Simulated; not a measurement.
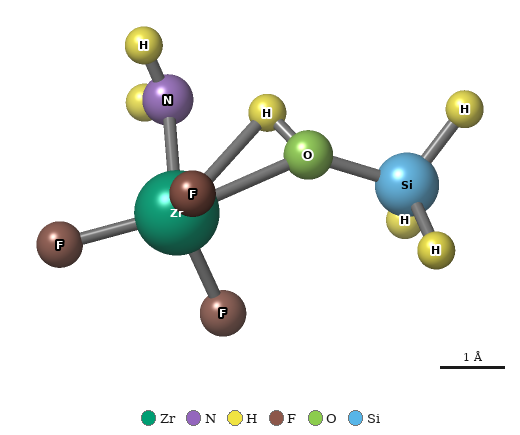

Figure 1. The structure as given in the input (ball-and-stick view, seen at a tilt). Sticks mark near contacts.

**ZrSiNH$_{6}$OF$_{3}$: molecular dynamics (part 1 of 3)**

ZrSiNH$_{6}$OF$_{3}$, computed with RKS PBE/def2-SVP.

It belongs to a series of runs on one base structure; here: dynamics from the highest image of the converged band.

The input
```yaml
crystal:
  periodic: [false, false, false]
  atoms:
    - { symbol: Zr, position_ang: [-0.027943, 0.147003, 0.049652] }
    - { symbol: "N", position_ang: [-0.178501, -0.159997, 2.175348] }
    - { symbol: H, position_ang: [0.21299, -1.008807, 2.60618] }
    - { symbol: H, position_ang: [0.030096, 0.617731, 2.8173] }
    - { symbol: F, position_ang: [1.887598, 0.056257, -0.085022] }
    - { symbol: F, position_ang: [-0.373115, 1.942258, -0.527981] }
    - { symbol: F, position_ang: [-0.441012, -1.318355, -1.12894] }
    - { symbol: O, position_ang: [-2.226496, -0.116686, 0.760892] }
    - { symbol: Si, position_ang: [-3.664024, -0.912162, 0.316737] }
    - { symbol: H, position_ang: [-3.498038, -2.402191, 0.425506] }
    - { symbol: H, position_ang: [-4.775531, -0.468912, 1.225721] }
    - { symbol: H, position_ang: [-3.957236, -0.519339, -1.097982] }
    - { symbol: H, position_ang: [-1.695086, -0.234598, 1.673591] }
basis:
  gaussian: { orbitals: def2-SVP }
hamiltonian:
  xc: pbe
md:
  timestep: 0.5
  n_steps: 200
  ensemble: nve
  temperature: 300.0
  initial_velocities: maxwell_boltzmann
  seed: 10094
```

Run on 4 threads of Arm Neoverse V1, 24 GiB of memory available, shared host.

Launch command:
```bash
dft run input.yaml --threads 4 --pin off --max-ram 5120MiB --backend cpu --events-out ev --progress --plain --runs-dir out
```

Output
```
Engine: dft, aarch64-unknown-linux-gnu
Functional definition: PBE
  parameter kappa = 0.804
  parameter beta = 0.06672455060314922
  exchange = pbe_x(kappa = kappa, mu = beta*pi^2/3)
  correlation = pbe_c(beta = beta)
1581 factors; their error is unknown
mean field evaluation 1: about -20909.5914 eV, gradient 9.5e1 eV
mean field evaluation 2: about -20776.6016 eV, gradient 2.6e2 eV
mean field evaluation 4: about -20925.2955 eV, gradient 1.7e1 eV
mean field evaluation 8: about -20925.8374 eV, gradient 2.0e-1 eV
mean field evaluation 16: about -20925.7548 eV, gradient 2.6e-3 eV
mean field -20925.75477316 eV, -769.0073039276 hartree, gradient 6.4e-5 eV, S^2 0.000000; 0 other end points of the search recorded, 0 dependent functions left out
the calculation of the forces begins
reference -20925.75485648 eV, -769.0073069897 hartree; 37, 37 occupied and 112, 112 virtual orbitals, 1581 factors
md step     0: t =     0.00 fs  T =   300.0 K  F+E_penalty+E_count = -20925.75477316 eV  E_kin = 0.426558 eV  conserved = -20925.32821516 eV  (31 SCF iters)
these checks for a lower state are left out or cut short: starts, cluster_reference, orbital_swaps, neighbouring_geometries, increment
1581 factors; their error is unknown
mean field -20925.75117336 eV, -769.0071716373 hartree, gradient 1.1e-5 eV, S^2 0.000000; 0 other end points of the search recorded, 0 dependent functions left out
the calculation of the forces begins
reference -20925.75125673 eV, -769.0071747014 hartree; 37, 37 occupied and 112, 112 virtual orbitals, 1581 factors
md step     1: t =     0.50 fs  T =   297.5 K  F+E_penalty+E_count = -20925.75117336 eV  E_kin = 0.423047 eV  conserved = -20925.32812614 eV  (32 SCF iters)
[... from here on the SCF iterations and repeated set-up lines of each step are left out, up to the last step ...]
md step     2: t =     1.00 fs  T =   291.1 K  F+E_penalty+E_count = -20925.74176695 eV  E_kin = 0.413839 eV  conserved = -20925.32792784 eV  (32 SCF iters)
md step     3: t =     1.50 fs  T =   282.6 K  F+E_penalty+E_count = -20925.72953499 eV  E_kin = 0.401832 eV  conserved = -20925.32770299 eV  (33 SCF iters)
md step     4: t =     2.00 fs  T =   274.5 K  F+E_penalty+E_count = -20925.71786404 eV  E_kin = 0.390305 eV  conserved = -20925.32755880 eV  (32 SCF iters)
md step     5: t =     2.50 fs  T =   268.2 K  F+E_penalty+E_count = -20925.70894158 eV  E_kin = 0.381379 eV  conserved = -20925.32756234 eV  (32 SCF iters)
md step     6: t =     3.00 fs  T =   263.8 K  F+E_penalty+E_count = -20925.70274368 eV  E_kin = 0.375046 eV  conserved = -20925.32769778 eV  (32 SCF iters)
md step     7: t =     3.50 fs  T =   259.8 K  F+E_penalty+E_count = -20925.69726186 eV  E_kin = 0.369382 eV  conserved = -20925.32787949 eV  (33 SCF iters)
md step     8: t =     4.00 fs  T =   254.4 K  F+E_penalty+E_count = -20925.68977925 eV  E_kin = 0.361770 eV  conserved = -20925.32800932 eV  (33 SCF iters)
md step     9: t =     4.50 fs  T =   246.4 K  F+E_penalty+E_count = -20925.67834421 eV  E_kin = 0.350312 eV  conserved = -20925.32803224 eV  (33 SCF iters)
md step    10: t =     5.00 fs  T =   235.4 K  F+E_penalty+E_count = -20925.66262772 eV  E_kin = 0.334676 eV  conserved = -20925.32795134 eV  (32 SCF iters)
md step    11: t =     5.50 fs  T =   222.3 K  F+E_penalty+E_count = -20925.64391021 eV  E_kin = 0.316101 eV  conserved = -20925.32780909 eV  (33 SCF iters)
md step    12: t =     6.00 fs  T =   208.7 K  F+E_penalty+E_count = -20925.62444581 eV  E_kin = 0.296786 eV  conserved = -20925.32765973 eV  (32 SCF iters)
md step    13: t =     6.50 fs  T =   196.3 K  F+E_penalty+E_count = -20925.60661602 eV  E_kin = 0.279068 eV  conserved = -20925.32754852 eV  (33 SCF iters)
md step    14: t =     7.00 fs  T =   186.2 K  F+E_penalty+E_count = -20925.59219656 eV  E_kin = 0.264692 eV  conserved = -20925.32750502 eV  (31 SCF iters)
md step    15: t =     7.50 fs  T =   178.9 K  F+E_penalty+E_count = -20925.58188790 eV  E_kin = 0.254350 eV  conserved = -20925.32753790 eV  (31 SCF iters)
md step    16: t =     8.00 fs  T =   174.1 K  F+E_penalty+E_count = -20925.57516701 eV  E_kin = 0.247530 eV  conserved = -20925.32763696 eV  (33 SCF iters)
md step    17: t =     8.50 fs  T =   170.7 K  F+E_penalty+E_count = -20925.57045488 eV  E_kin = 0.242681 eV  conserved = -20925.32777374 eV  (33 SCF iters)
md step    18: t =     9.00 fs  T =   167.2 K  F+E_penalty+E_count = -20925.56558640 eV  E_kin = 0.237682 eV  conserved = -20925.32790402 eV  (33 SCF iters)
md step    19: t =     9.50 fs  T =   162.2 K  F+E_penalty+E_count = -20925.55853064 eV  E_kin = 0.230556 eV  conserved = -20925.32797462 eV  (33 SCF iters)
md step    20: t =    10.00 fs  T =   154.9 K  F+E_penalty+E_count = -20925.54822337 eV  E_kin = 0.220281 eV  conserved = -20925.32794223 eV  (32 SCF iters)
md step    21: t =    10.50 fs  T =   145.9 K  F+E_penalty+E_count = -20925.53522276 eV  E_kin = 0.207424 eV  conserved = -20925.32779826 eV  (32 SCF iters)
md step    22: t =    11.00 fs  T =   136.6 K  F+E_penalty+E_count = -20925.52180419 eV  E_kin = 0.194215 eV  conserved = -20925.32758892 eV  (32 SCF iters)
md step    23: t =    11.50 fs  T =   129.3 K  F+E_penalty+E_count = -20925.51121644 eV  E_kin = 0.183809 eV  conserved = -20925.32740718 eV  (33 SCF iters)
md step    24: t =    12.00 fs  T =   125.8 K  F+E_penalty+E_count = -20925.50625041 eV  E_kin = 0.178903 eV  conserved = -20925.32734724 eV  (32 SCF iters)
md step    25: t =    12.50 fs  T =   126.9 K  F+E_penalty+E_count = -20925.50781743 eV  E_kin = 0.180372 eV  conserved = -20925.32744513 eV  (33 SCF iters)
md step    26: t =    13.00 fs  T =   131.3 K  F+E_penalty+E_count = -20925.51440861 eV  E_kin = 0.186755 eV  conserved = -20925.32765340 eV  (33 SCF iters)
md step    27: t =    13.50 fs  T =   137.1 K  F+E_penalty+E_count = -20925.52280173 eV  E_kin = 0.194929 eV  conserved = -20925.32787294 eV  (34 SCF iters)
md step    28: t =    14.00 fs  T =   141.7 K  F+E_penalty+E_count = -20925.52955728 eV  E_kin = 0.201545 eV  conserved = -20925.32801252 eV  (33 SCF iters)
md step    29: t =    14.50 fs  T =   143.7 K  F+E_penalty+E_count = -20925.53242077 eV  E_kin = 0.204388 eV  conserved = -20925.32803307 eV  (33 SCF iters)
md step    30: t =    15.00 fs  T =   142.8 K  F+E_penalty+E_count = -20925.53097759 eV  E_kin = 0.203030 eV  conserved = -20925.32794793 eV  (34 SCF iters)
md step    31: t =    15.50 fs  T =   139.7 K  F+E_penalty+E_count = -20925.52648119 eV  E_kin = 0.198677 eV  conserved = -20925.32780372 eV  (33 SCF iters)
md step    32: t =    16.00 fs  T =   136.1 K  F+E_penalty+E_count = -20925.52114927 eV  E_kin = 0.193494 eV  conserved = -20925.32765518 eV  (34 SCF iters)
md step    33: t =    16.50 fs  T =   133.5 K  F+E_penalty+E_count = -20925.51731134 eV  E_kin = 0.189765 eV  conserved = -20925.32754669 eV  (34 SCF iters)
md step    34: t =    17.00 fs  T =   133.1 K  F+E_penalty+E_count = -20925.51668494 eV  E_kin = 0.189179 eV  conserved = -20925.32750614 eV  (34 SCF iters)
md step    35: t =    17.50 fs  T =   135.3 K  F+E_penalty+E_count = -20925.51991156 eV  E_kin = 0.192368 eV  conserved = -20925.32754363 eV  (32 SCF iters)
md step    36: t =    18.00 fs  T =   139.8 K  F+E_penalty+E_count = -20925.52639840 eV  E_kin = 0.198749 eV  conserved = -20925.32764942 eV  (33 SCF iters)
md step    37: t =    18.50 fs  T =   145.4 K  F+E_penalty+E_count = -20925.53448380 eV  E_kin = 0.206690 eV  conserved = -20925.32779406 eV  (32 SCF iters)
md step    38: t =    19.00 fs  T =   150.5 K  F+E_penalty+E_count = -20925.54191827 eV  E_kin = 0.213987 eV  conserved = -20925.32793144 eV  (33 SCF iters)
md step    39: t =    19.50 fs  T =   153.7 K  F+E_penalty+E_count = -20925.54660515 eV  E_kin = 0.218598 eV  conserved = -20925.32800759 eV  (33 SCF iters)
md step    40: t =    20.00 fs  T =   154.3 K  F+E_penalty+E_count = -20925.54743856 eV  E_kin = 0.219458 eV  conserved = -20925.32798078 eV  (33 SCF iters)
md step    41: t =    20.50 fs  T =   152.7 K  F+E_penalty+E_count = -20925.54492353 eV  E_kin = 0.217076 eV  conserved = -20925.32784777 eV  (33 SCF iters)
md step    42: t =    21.00 fs  T =   150.2 K  F+E_penalty+E_count = -20925.54118321 eV  E_kin = 0.213522 eV  conserved = -20925.32766096 eV  (33 SCF iters)
md step    43: t =    21.50 fs  T =   148.8 K  F+E_penalty+E_count = -20925.53911952 eV  E_kin = 0.211605 eV  conserved = -20925.32751443 eV  (32 SCF iters)
md step    44: t =    22.00 fs  T =   150.1 K  F+E_penalty+E_count = -20925.54097213 eV  E_kin = 0.213478 eV  conserved = -20925.32749400 eV  (33 SCF iters)
md step    45: t =    22.50 fs  T =   154.3 K  F+E_penalty+E_count = -20925.54704381 eV  E_kin = 0.219426 eV  conserved = -20925.32761830 eV  (33 SCF iters)
md step    46: t =    23.00 fs  T =   160.1 K  F+E_penalty+E_count = -20925.55543087 eV  E_kin = 0.227608 eV  conserved = -20925.32782259 eV  (32 SCF iters)
md step    47: t =    23.50 fs  T =   165.3 K  F+E_penalty+E_count = -20925.56297805 eV  E_kin = 0.234973 eV  conserved = -20925.32800553 eV  (33 SCF iters)
md step    48: t =    24.00 fs  T =   167.9 K  F+E_penalty+E_count = -20925.56683342 eV  E_kin = 0.238748 eV  conserved = -20925.32808556 eV  (33 SCF iters)
md step    49: t =    24.50 fs  T =   167.2 K  F+E_penalty+E_count = -20925.56570690 eV  E_kin = 0.237667 eV  conserved = -20925.32803965 eV  (33 SCF iters)
md step    50: t =    25.00 fs  T =   163.4 K  F+E_penalty+E_count = -20925.56026475 eV  E_kin = 0.232367 eV  conserved = -20925.32789799 eV  (32 SCF iters)
md step    51: t =    25.50 fs  T =   158.2 K  F+E_penalty+E_count = -20925.55269478 eV  E_kin = 0.224976 eV  conserved = -20925.32771833 eV  (33 SCF iters)
md step    52: t =    26.00 fs  T =   153.5 K  F+E_penalty+E_count = -20925.54581730 eV  E_kin = 0.218258 eV  conserved = -20925.32755960 eV  (32 SCF iters)
md step    53: t =    26.50 fs  T =   151.0 K  F+E_penalty+E_count = -20925.54214617 eV  E_kin = 0.214679 eV  conserved = -20925.32746668 eV  (32 SCF iters)
md step    54: t =    27.00 fs  T =   151.7 K  F+E_penalty+E_count = -20925.54316098 eV  E_kin = 0.215697 eV  conserved = -20925.32746351 eV  (32 SCF iters)
md step    55: t =    27.50 fs  T =   155.7 K  F+E_penalty+E_count = -20925.54891266 eV  E_kin = 0.221361 eV  conserved = -20925.32755166 eV  (33 SCF iters)
md step    56: t =    28.00 fs  T =   162.0 K  F+E_penalty+E_count = -20925.55800064 eV  E_kin = 0.230291 eV  conserved = -20925.32770929 eV  (33 SCF iters)
md step    57: t =    28.50 fs  T =   168.8 K  F+E_penalty+E_count = -20925.56793173 eV  E_kin = 0.240039 eV  conserved = -20925.32789269 eV  (33 SCF iters)
md step    58: t =    29.00 fs  T =   174.3 K  F+E_penalty+E_count = -20925.57583259 eV  E_kin = 0.247792 eV  conserved = -20925.32804059 eV  (32 SCF iters)
md step    59: t =    29.50 fs  T =   176.8 K  F+E_penalty+E_count = -20925.57941255 eV  E_kin = 0.251321 eV  conserved = -20925.32809184 eV  (33 SCF iters)
md step    60: t =    30.00 fs  T =   175.8 K  F+E_penalty+E_count = -20925.57790471 eV  E_kin = 0.249893 eV  conserved = -20925.32801202 eV  (33 SCF iters)
md step    61: t =    30.50 fs  T =   172.1 K  F+E_penalty+E_count = -20925.57255861 eV  E_kin = 0.244734 eV  conserved = -20925.32782507 eV  (32 SCF iters)
md step    62: t =    31.00 fs  T =   167.8 K  F+E_penalty+E_count = -20925.56624630 eV  E_kin = 0.238630 eV  conserved = -20925.32761677 eV  (33 SCF iters)
md step    63: t =    31.50 fs  T =   165.0 K  F+E_penalty+E_count = -20925.56213551 eV  E_kin = 0.234637 eV  conserved = -20925.32749867 eV  (32 SCF iters)
md step    64: t =    32.00 fs  T =   164.9 K  F+E_penalty+E_count = -20925.56202194 eV  E_kin = 0.234486 eV  conserved = -20925.32753632 eV  (33 SCF iters)
md step    65: t =    32.50 fs  T =   167.1 K  F+E_penalty+E_count = -20925.56535201 eV  E_kin = 0.237648 eV  conserved = -20925.32770375 eV  (32 SCF iters)
md step    66: t =    33.00 fs  T =   170.0 K  F+E_penalty+E_count = -20925.56960017 eV  E_kin = 0.241696 eV  conserved = -20925.32790452 eV  (32 SCF iters)
md step    67: t =    33.50 fs  T =   171.4 K  F+E_penalty+E_count = -20925.57171499 eV  E_kin = 0.243678 eV  conserved = -20925.32803658 eV  (32 SCF iters)
md step    68: t =    34.00 fs  T =   169.9 K  F+E_penalty+E_count = -20925.56967009 eV  E_kin = 0.241621 eV  conserved = -20925.32804867 eV  (33 SCF iters)
md step    69: t =    34.50 fs  T =   165.5 K  F+E_penalty+E_count = -20925.56327402 eV  E_kin = 0.235322 eV  conserved = -20925.32795218 eV  (33 SCF iters)
md step    70: t =    35.00 fs  T =   159.1 K  F+E_penalty+E_count = -20925.55403066 eV  E_kin = 0.226232 eV  conserved = -20925.32779839 eV  (33 SCF iters)
md step    71: t =    35.50 fs  T =   152.4 K  F+E_penalty+E_count = -20925.54436622 eV  E_kin = 0.216719 eV  conserved = -20925.32764735 eV  (33 SCF iters)
md step    72: t =    36.00 fs  T =   147.1 K  F+E_penalty+E_count = -20925.53668232 eV  E_kin = 0.209134 eV  conserved = -20925.32754825 eV  (32 SCF iters)
md step    73: t =    36.50 fs  T =   144.2 K  F+E_penalty+E_count = -20925.53256376 eV  E_kin = 0.205034 eV  conserved = -20925.32753014 eV  (33 SCF iters)
md step    74: t =    37.00 fs  T =   144.0 K  F+E_penalty+E_count = -20925.53230099 eV  E_kin = 0.204702 eV  conserved = -20925.32759931 eV  (32 SCF iters)
md step    75: t =    37.50 fs  T =   145.6 K  F+E_penalty+E_count = -20925.53478043 eV  E_kin = 0.207039 eV  conserved = -20925.32774100 eV  (32 SCF iters)
md step    76: t =    38.00 fs  T =   147.6 K  F+E_penalty+E_count = -20925.53774610 eV  E_kin = 0.209829 eV  conserved = -20925.32791673 eV  (32 SCF iters)
md step    77: t =    38.50 fs  T =   147.9 K  F+E_penalty+E_count = -20925.53843071 eV  E_kin = 0.210364 eV  conserved = -20925.32806698 eV  (32 SCF iters)
md step    78: t =    39.00 fs  T =   145.1 K  F+E_penalty+E_count = -20925.53448739 eV  E_kin = 0.206358 eV  conserved = -20925.32812917 eV  (32 SCF iters)
md step    79: t =    39.50 fs  T =   138.5 K  F+E_penalty+E_count = -20925.52498547 eV  E_kin = 0.196928 eV  conserved = -20925.32805772 eV  (33 SCF iters)
md step    80: t =    40.00 fs  T =   128.9 K  F+E_penalty+E_count = -20925.51107852 eV  E_kin = 0.183219 eV  conserved = -20925.32785998 eV  (32 SCF iters)
md step    81: t =    40.50 fs  T =   118.3 K  F+E_penalty+E_count = -20925.49584617 eV  E_kin = 0.168234 eV  conserved = -20925.32761197 eV  (32 SCF iters)
md step    82: t =    41.00 fs  T =   109.5 K  F+E_penalty+E_count = -20925.48310535 eV  E_kin = 0.155675 eV  conserved = -20925.32743082 eV  (32 SCF iters)
md step    83: t =    41.50 fs  T =   104.2 K  F+E_penalty+E_count = -20925.47563211 eV  E_kin = 0.148226 eV  conserved = -20925.32740657 eV  (33 SCF iters)
md step    84: t =    42.00 fs  T =   102.9 K  F+E_penalty+E_count = -20925.47381006 eV  E_kin = 0.146268 eV  conserved = -20925.32754179 eV  (32 SCF iters)
md step    85: t =    42.50 fs  T =   104.0 K  F+E_penalty+E_count = -20925.47558246 eV  E_kin = 0.147830 eV  conserved = -20925.32775277 eV  (33 SCF iters)
md step    86: t =    43.00 fs  T =   105.3 K  F+E_penalty+E_count = -20925.47769589 eV  E_kin = 0.149766 eV  conserved = -20925.32792959 eV  (32 SCF iters)
md step    87: t =    43.50 fs  T =   105.1 K  F+E_penalty+E_count = -20925.47736790 eV  E_kin = 0.149367 eV  conserved = -20925.32800043 eV  (32 SCF iters)
md step    88: t =    44.00 fs  T =   102.3 K  F+E_penalty+E_count = -20925.47341984 eV  E_kin = 0.145465 eV  conserved = -20925.32795532 eV  (33 SCF iters)
md step    89: t =    44.50 fs  T =    97.5 K  F+E_penalty+E_count = -20925.46647858 eV  E_kin = 0.138648 eV  conserved = -20925.32783063 eV  (32 SCF iters)
```

Cost: the PBE/def2-SVP dynamics run behind this (13 atoms in its input) needed 8.9 min of wall time on 4 threads of Arm Neoverse V1. The machine was shared, so the time is rough. The program was a development build.
